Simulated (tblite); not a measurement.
Geometry relaxation of C6H8Si

The run: geometry relaxation of C6H8Si, SMILES C#C[SiH]1CC=CC1. Method and program: GFN2-xTB geometry optimisation, gas phase (tblite 0.8.0).

It belongs to a series of runs on one base structure; here: H on Si replaced by ethynyl.

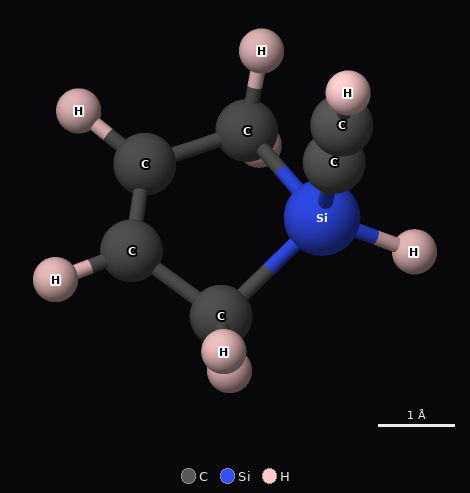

The input geometry (ball-and-stick view, seen at a tilt). Bond lengths as drawn: C–C 1.22 to 1.49 Å, C–H 1.07 to 1.14 Å, C–Si 1.77 to 1.88 Å and H–Si 1.44 Å.

### The input
```
{"job": {"kind": "relax", "xc": "GFN2-xTB", "basis": "xTB"}, "charge": 0, "multiplicity": 1}
C      2.994200    -0.676100     0.229700
C      1.925800    -0.413800    -0.295100
Si     0.363200    -0.051100    -1.047500
C     -0.972400    -1.162200    -0.340200
C     -1.297000    -0.397800     0.892100
C     -1.002700     0.845100     0.920200
C     -0.342100     1.483800    -0.237300
H      3.933000    -0.914700     0.694500
H      0.365800    -0.015800    -2.486300
H     -0.475600    -2.146100    -0.120100
H     -1.839500    -1.251100    -1.006500
H     -1.800400    -0.924200     1.746200
H     -1.229900     1.481900     1.840700
H      0.475700     2.173100     0.062700
H     -1.102300     1.977200    -0.874900
```

The first line tells a small driver script what to run in tblite; the rest is the geometry in Å.

Run on 1 CPU thread, shared host.

Launch command:
```bash
OMP_NUM_THREADS=1 python <driver script> task.json out
```

### The program's output
```
step      E/eV     max force
  0    -503.85108    4.414
  1    -503.91427    7.151
  2    -504.05364    4.771
  3    -504.16358    2.991
  4    -504.24177    0.526
  5    -504.26534    0.452
  6    -504.31522    0.238
  7    -504.32096    0.185
  8    -504.32623    0.170
  9    -504.32992    0.179
 10    -504.33380    0.190
 11    -504.33645    0.132
 12    -504.33808    0.073
 13    -504.33898    0.071
 14    -504.33978    0.096
 15    -504.34062    0.092
 16    -504.34156    0.080
 17    -504.34257    0.076
 18    -504.34366    0.084
 19    -504.34468    0.074
 20    -504.34550    0.070
 21    -504.34616    0.067
 22    -504.34692    0.077
 23    -504.34822    0.125
 24    -504.35076    0.175
 25    -504.35544    0.226
 26    -504.36181    0.270
 27    -504.36773    0.219
 28    -504.37262    0.167
 29    -504.37534    0.161
 30    -504.37884    0.224
 31    -504.38215    0.215
 32    -504.38535    0.135
 33    -504.38746    0.122
 34    -504.38939    0.115
 35    -504.39081    0.125
 36    -504.39323    0.089
 37    -504.39504    0.114
 38    -504.39702    0.111
 39    -504.39849    0.139
 40    -504.39968    0.080
 41    -504.40059    0.071
 42    -504.40151    0.068
 43    -504.40206    0.085
 44    -504.40286    0.077
 45    -504.40346    0.061
 46    -504.40396    0.066
 47    -504.40434    0.047
 48    -504.40461    0.038
 49    -504.40480    0.032
 50    -504.40492    0.036
 51    -504.40504    0.045
 52    -504.40517    0.034
 53    -504.40535    0.045
 54    -504.40542    0.036
 55    -504.40549    0.019
 56    -504.40555    0.018
 57    -504.40564    0.029
 58    -504.40575    0.045
 59    -504.40589    0.047
 60    -504.40603    0.032
 61    -504.40612    0.018
 62    -504.40616    0.014
 63    -504.40619    0.015
 64    -504.40622    0.016
 65    -504.40626    0.021
 66    -504.40632    0.024
 67    -504.40636    0.019
 68    -504.40640    0.015
 69    -504.40643    0.014
 70    -504.40646    0.014
 71    -504.40650    0.021
 72    -504.40653    0.023
 73    -504.40655    0.014
 74    -504.40657    0.008
```

### Trajectory as extended XYZ (Å, eV, eV/Å), 7 of the 75 frames kept, from step=0 to step=74
```
15
Properties=species:S:1:pos:R:3:forces:R:3 step=0 energy=-503.85108
C     2.9942   -0.6761    0.2297   -0.6750   0.1360  -0.3400
C     1.9258   -0.4138   -0.2951    3.5190  -0.8820   1.5810
Si    0.3632   -0.0511   -1.0475   -1.4500   0.4730  -1.6480
C    -0.9724   -1.1622   -0.3402    0.7010  -1.0480  -0.0620
C    -1.2970   -0.3978    0.8921   -1.4810  -3.3920   1.0850
C    -1.0027    0.8451    0.9202    0.0040   3.7920   2.2600
C    -0.3421    1.4838   -0.2373    0.3590   0.7390  -0.3040
H     3.9330   -0.9147    0.6945   -0.6900   0.1980  -0.3280
H     0.3658   -0.0158   -2.4863    0.1520   0.0000  -0.5930
H    -0.4756   -2.1461   -0.1201   -1.1070   0.5170  -0.1250
H    -1.8395   -1.2511   -1.0065    0.2370  -0.3840   0.3400
H    -1.8004   -0.9242    1.7462    0.4480   0.5030  -0.8720
H    -1.2299    1.4819    1.8407    0.2600  -0.7340  -1.2410
H     0.4757    2.1731    0.0627   -0.8630  -0.0240  -0.1610
H    -1.1023    1.9772   -0.8749    0.5880   0.1050   0.4090
15
Properties=species:S:1:pos:R:3:forces:R:3 step=12 energy=-504.33808
C     3.0298   -0.6893    0.2256   -0.0070   0.0030  -0.0450
C     2.0037   -0.4364   -0.3485    0.0060  -0.0080  -0.0580
Si    0.3645   -0.0432   -1.1205    0.0010   0.0390   0.0350
C    -0.9425   -1.1857   -0.3231    0.0180   0.0290   0.0240
C    -1.3110   -0.4153    0.9124   -0.0400   0.0350  -0.0250
C    -1.0159    0.8750    0.9613   -0.0370  -0.0570   0.0040
C    -0.3318    1.4962   -0.2237   -0.0240  -0.0400   0.0540
H     3.9359   -0.9113    0.7121    0.0130  -0.0010   0.0060
H     0.4120   -0.0102   -2.5838    0.0120   0.0080   0.0120
H    -0.5931   -2.1877   -0.0706   -0.0020   0.0470  -0.0140
H    -1.8257   -1.3080   -0.9573    0.0530  -0.0200   0.0350
H    -1.8150   -0.9351    1.7145   -0.0160   0.0330   0.0120
H    -1.2521    1.4954    1.8140   -0.0340   0.0090  -0.0200
H     0.4082    2.2327    0.0933   -0.0140  -0.0630  -0.0320
H    -1.0715    2.0307   -0.8274    0.0710  -0.0130   0.0120
15
Properties=species:S:1:pos:R:3:forces:R:3 step=25 energy=-504.35544
C     3.0722   -0.6990    0.1580   -0.0010  -0.0010  -0.0200
C     2.0432   -0.4526   -0.4176   -0.0020   0.0020   0.0570
Si    0.3624   -0.0464   -1.1071    0.2190  -0.0150  -0.0350
C    -0.9230   -1.1940   -0.2802    0.1060   0.0340  -0.1190
C    -1.3669   -0.4016    0.9123   -0.0750  -0.1020   0.0020
C    -1.0807    0.8868    0.9572   -0.0270   0.1280  -0.0230
C    -0.3155    1.4840   -0.1842    0.0850  -0.0120  -0.1170
H     3.9846   -0.9180    0.6473   -0.1630   0.0380  -0.1320
H     0.3866    0.0255   -2.5822   -0.0330  -0.0290   0.2220
H    -0.5330   -2.1698    0.0064   -0.0410  -0.0120   0.0350
H    -1.7771   -1.3684   -0.9373   -0.0330  -0.0820   0.0160
H    -1.9282   -0.8997    1.6876   -0.0350  -0.0420   0.0390
H    -1.3921    1.5285    1.7693    0.0120  -0.0070  -0.0010
H     0.4506    2.1710    0.1711    0.0080   0.0340   0.0250
H    -0.9875    2.0618   -0.8224   -0.0200   0.0630   0.0500
15
Properties=species:S:1:pos:R:3:forces:R:3 step=37 energy=-504.39504
C     3.1982   -0.7267   -0.0540   -0.0420   0.0140  -0.0100
C     2.1070   -0.4704   -0.4912    0.0460   0.0120   0.0440
Si    0.3817   -0.0484   -1.0151   -0.0090  -0.0370  -0.0120
C    -0.8607   -1.2348   -0.1773   -0.0190   0.0550   0.0320
C    -1.5512   -0.3588    0.8296    0.0350   0.0520   0.0630
C    -1.2672    0.9334    0.8741   -0.0380  -0.0370  -0.1010
C    -0.2519    1.4903   -0.0794    0.0630  -0.0280  -0.0170
H     4.1549   -0.9516    0.3238    0.0000  -0.0080  -0.0420
H     0.2547    0.0598   -2.4698    0.0430  -0.0370  -0.0650
H    -0.3904   -2.0912    0.3132   -0.0280   0.0810  -0.0020
H    -1.5986   -1.6495   -0.8697    0.0410   0.0360   0.0270
H    -2.2614   -0.8148    1.5052   -0.0400  -0.0070  -0.0300
H    -1.7501    1.6181    1.5579    0.0130  -0.0540   0.0420
H     0.5342    2.0149    0.4651    0.0100  -0.0110   0.0660
H    -0.7037    2.2376   -0.7343   -0.0750  -0.0320   0.0050
15
Properties=species:S:1:pos:R:3:forces:R:3 step=49 energy=-504.40480
C     3.2481   -0.7334   -0.1478    0.0220  -0.0040  -0.0130
C     2.1331   -0.4578   -0.5024   -0.0270  -0.0030   0.0000
Si    0.3910   -0.0496   -0.9783    0.0120   0.0170  -0.0020
C    -0.8434   -1.2313   -0.1259    0.0050   0.0120  -0.0050
C    -1.6283   -0.3372    0.7870   -0.0080   0.0050   0.0060
C    -1.3396    0.9517    0.8344   -0.0090  -0.0030   0.0030
C    -0.2338    1.4864   -0.0276   -0.0060  -0.0050   0.0070
H     4.2279   -0.9731    0.1508    0.0230  -0.0010   0.0040
H     0.2600    0.0206   -2.4389    0.0090   0.0120   0.0070
H    -0.3508   -2.0144    0.4529   -0.0070  -0.0130   0.0080
H    -1.5133   -1.7400   -0.8209   -0.0080   0.0010  -0.0050
H    -2.4122   -0.7758    1.3879   -0.0120  -0.0200   0.0100
H    -1.8704    1.6371    1.4808    0.0120   0.0230  -0.0180
H     0.5362    1.9411    0.5983    0.0100   0.0030   0.0050
H    -0.6089    2.2836   -0.6722   -0.0150  -0.0250  -0.0070
15
Properties=species:S:1:pos:R:3:forces:R:3 step=62 energy=-504.40616
C     3.2749   -0.7383   -0.1795   -0.0020   0.0010   0.0020
C     2.1465   -0.4699   -0.4968    0.0080   0.0010   0.0050
Si    0.4015   -0.0549   -0.9559   -0.0060   0.0060   0.0010
C    -0.8444   -1.2317   -0.1111    0.0050   0.0000  -0.0010
C    -1.6504   -0.3326    0.7792    0.0000  -0.0040   0.0040
C    -1.3585    0.9555    0.8264   -0.0050   0.0020   0.0060
C    -0.2325    1.4811   -0.0137    0.0010   0.0040   0.0040
H     4.2626   -0.9732    0.0985   -0.0030   0.0000  -0.0080
H     0.2720    0.0361   -2.4160    0.0050  -0.0120   0.0040
H    -0.3615   -2.0075    0.4862   -0.0010  -0.0080  -0.0040
H    -1.4987   -1.7503   -0.8137   -0.0080   0.0020   0.0000
H    -2.4476   -0.7693    1.3649    0.0020  -0.0020  -0.0060
H    -1.8996    1.6518    1.4519   -0.0050   0.0020   0.0050
H     0.5268    1.9356    0.6253    0.0060   0.0050   0.0040
H    -0.5955    2.2756   -0.6677    0.0020   0.0030  -0.0140
15
Properties=species:S:1:pos:R:3:forces:R:3 step=74 energy=-504.40657
C     3.2758   -0.7371   -0.1688   -0.0010   0.0010  -0.0010
C     2.1463   -0.4685   -0.4819    0.0030  -0.0010   0.0000
Si    0.4039   -0.0557   -0.9530    0.0040   0.0040   0.0020
C    -0.8509   -1.2302   -0.1190   -0.0010   0.0000  -0.0060
C    -1.6418   -0.3349    0.7886    0.0060   0.0010  -0.0010
C    -1.3506    0.9535    0.8354    0.0000   0.0010  -0.0010
C    -0.2377    1.4833   -0.0204   -0.0040   0.0020  -0.0020
H     4.2644   -0.9720    0.1054    0.0020   0.0000   0.0000
H     0.2919    0.0256   -2.4150   -0.0010  -0.0030   0.0020
H    -0.3771   -2.0248    0.4605   -0.0060  -0.0020  -0.0030
H    -1.5181   -1.7241   -0.8278    0.0040  -0.0050   0.0010
H    -2.4308   -0.7751    1.3826   -0.0020   0.0030   0.0020
H    -1.8838    1.6468    1.4709   -0.0020   0.0040   0.0020
H     0.5201    1.9585    0.6053    0.0030  -0.0070  -0.0010
H    -0.6159    2.2626   -0.6846   -0.0060   0.0000   0.0030
```

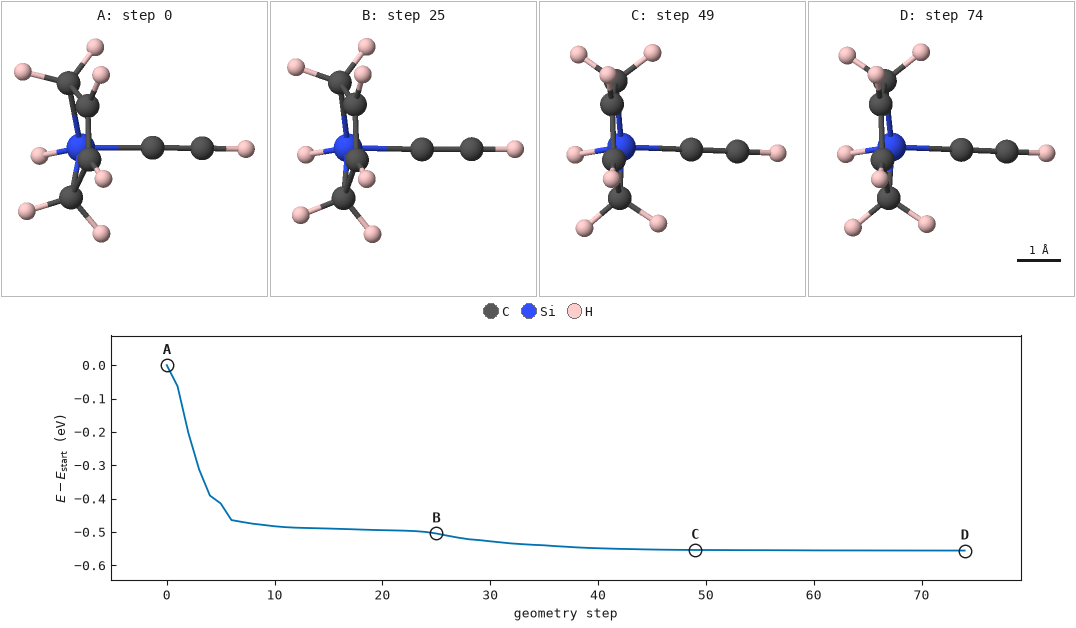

Frames of the relaxation (ball-and-stick view, seen at a tilt) above the curves, on which the letters mark them (steps are counted from 0).

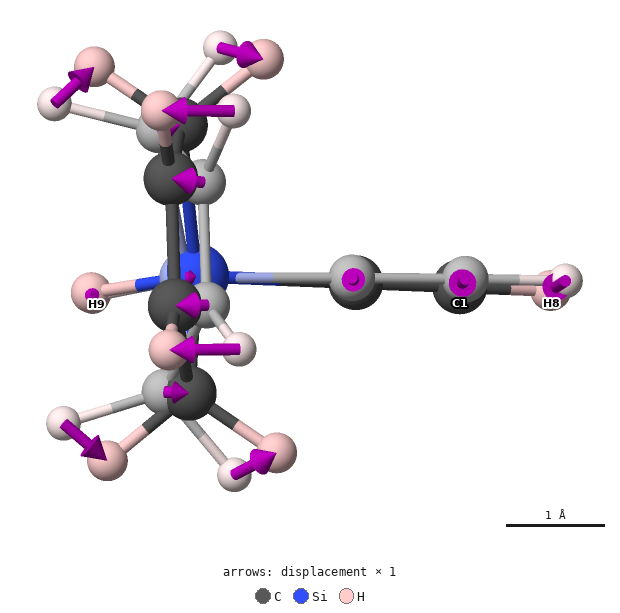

Start (faint) and end (solid) with the displacements as pink arrows, at true length (ball-and-stick view, seen at a tilt). The two geometries are laid on each other by the best rigid fit. H13 moves most after the best rigid fit: 0.77 Å. By element the largest moves are H 0.77 Å, C 0.49 Å, Si 0.10 Å. Among the contacts that change: C2–Si3 1.772 → 1.852 Å, C6–H13 1.142 → 1.081 Å, C5–C6 1.278 → 1.322 Å, C5–H12 1.122 → 1.081 Å. Among the angles that change: Si3–C4–H10 106.1° → 113.2°, H14–C7–H15 112.6° → 106.2°, C2–Si3–H9 115.3° → 109.7°. After 74 geometry steps the energy has fallen by 0.555 eV. Largest force component: 3.8 eV/Å at the start, 0.007 eV/Å at the end. (Atoms are counted from 1 in the order of the input.)

### Summary

- outcome: converged
- total energy: −504.4066 eV
- peak memory: 0.18 GiB

Cost: the GFN2-xTB geometry optimisation behind this (15 atoms in its input) took 0.4 s of wall time on one thread of Arm Neoverse V2. The machine was shared, so the time is rough.
